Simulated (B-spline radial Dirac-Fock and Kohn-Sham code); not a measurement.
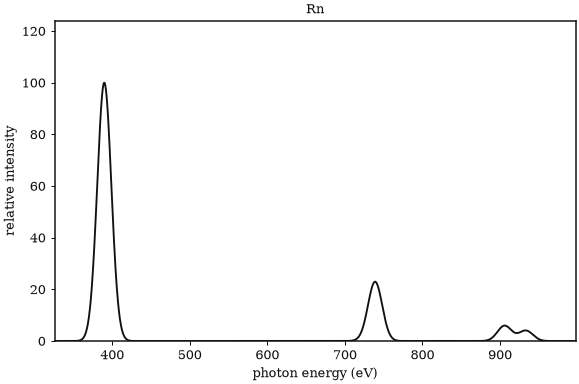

X-ray emission lines that fill an N2 (4p1/2) hole, broadened by a Gaussian of 21 eV full width. System: neutral radon, configuration [Rn]. Computed with a radial B-spline solver: independent-particle rates on relativistic LDA orbitals of the hole state (multipoles to L = 3), energies from Dirac–Fock ΔSCF. Widths ruled by Coster–Kronig decay come out up to twice the measured ones in this model.

Q: What are the natural width, lifetime and fluorescence yield of the N2 hole?

A: Width 14.3 eV, lifetime 0.0462 fs, fluorescence yield 3.44 × 10⁻⁴. The recommended width for the element is 7.80 eV (Campbell and Papp).

Q: What multipole carries the N2-N6 line?

A: E2; it is forbidden as an electric dipole and holds 0.14 % of the emission.

Q: Which line is the strongest, where is it and what share of the photons does it carry?

A: N2-N4 at 389.8 eV, 75.1 % of the radiative decays.
